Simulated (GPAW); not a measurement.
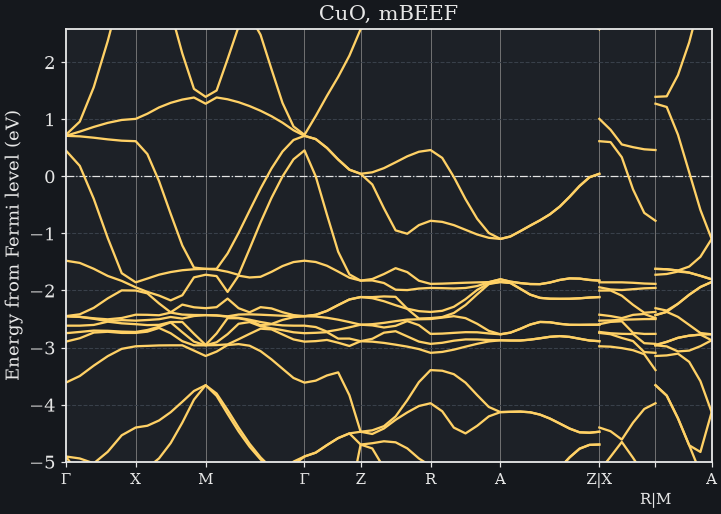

Band structure. Energies are counted from the Fermi level.

**What lattice type does the k path imply?**

A primitive tetragonal lattice: the path Γ–X–M–Γ–Z–R–A–Z|X–R|M–A runs through the special points of its Brillouin zone.

The GPAW input:

run.py:
```python
from ase.dft.bandgap import bandgap
from ase.io import read, write
from ase.units import GPa
from gpaw import GPAW, PW

atoms = read('POSCAR')

calc = GPAW(mode=PW(800),
            xc='mBEEF',
            kpts={'size': (6, 6, 5), 'gamma': True},
            occupations={'name': 'fermi-dirac', 'width': 0.05},
            nbands=33,
            convergence={'density': 1e-05, 'energy': 1e-05},
            maxiter=150,
            txt='gpaw.txt')
atoms.calc = calc
energy = atoms.get_potential_energy()
forces = atoms.get_forces()
stress = atoms.get_stress()
calc.write('gs.gpw')
write('result.traj', atoms)
print(f'Energy: {energy:.6f} eV')
print('Forces (eV/A):')
print(forces.round(4))
print('Stress (GPa):', (stress / GPa).round(3))
print('Fermi level:', round(calc.get_fermi_level(), 4), 'eV')
print(f'Gap: {bandgap(calc)[0]:.4f} eV, direct: {bandgap(calc, direct=True)[0]:.4f} eV')

path = atoms.cell.bandpath('GXMGZRAZ,XR,MA', npoints=60, eps=1e-4)
bs_calc = calc.fixed_density(kpts=path, symmetry='off', nbands=47,
                             convergence={'bands': 'CBM+6.0', 'eigenstates': 1e-6}, txt='bands.txt')
bs = bs_calc.band_structure()
bs.write('bs.json')
print(f'Gap on the path: {bandgap(bs_calc)[0]:.4f} eV')
```

POSCAR:
```
CuO
1.0
    3.4220509700      0.0000000000      0.0000000000
    0.0000000000      3.4220509700      0.0000000000
    0.0000000000      0.0000000000      4.2604614800
Cu O
2 2
Direct
    0.0000000000      0.5000000000      0.0000000000
    0.5000000000      0.0000000000      0.5000000000
    0.0000000000      0.0000000000      0.2500000000
    0.0000000000      0.0000000000      0.7500000000
```

System: CuO, space group P4_2/mmc, 4 atoms in the cell.

Method: mBEEF, GPAW PAW data sets (gpaw-data 1.2.1), no spin polarisation, no spin-orbit coupling, 6×6×5 k mesh, 800 eV cutoff, Fermi-Dirac smearing of 0.05 eV (GPAW 26.7.0).

**Is there a gap at the Fermi level?**

A metal: 3 bands cross the Fermi level along this path.

**Which levels at R lie nearest to the Fermi level?**

At R the nearest levels lie 0.78 eV below and 0.46 eV above the Fermi level.

The PAW data sets were made with another functional. The run has no spin polarisation, though such a crystal can be magnetic. Semilocal functionals often make such compounds metallic where correlation or magnetic order opens a gap, which also shifts bond lengths. The k mesh is thin for a metal, so its Fermi level is uncertain. The cell is at −3 GPa in this functional. The usual form of CuO is monoclinic. The cell was built from a pattern and not relaxed, so its bond lengths can be off. Bands are joined in order of energy, so crossings between the computed points show as kinks or gaps.

The mBEEF band structure behind this (4 atoms in its input) took 8.1 min of wall time on one thread of Arm Neoverse V1. The host was shared with other jobs.
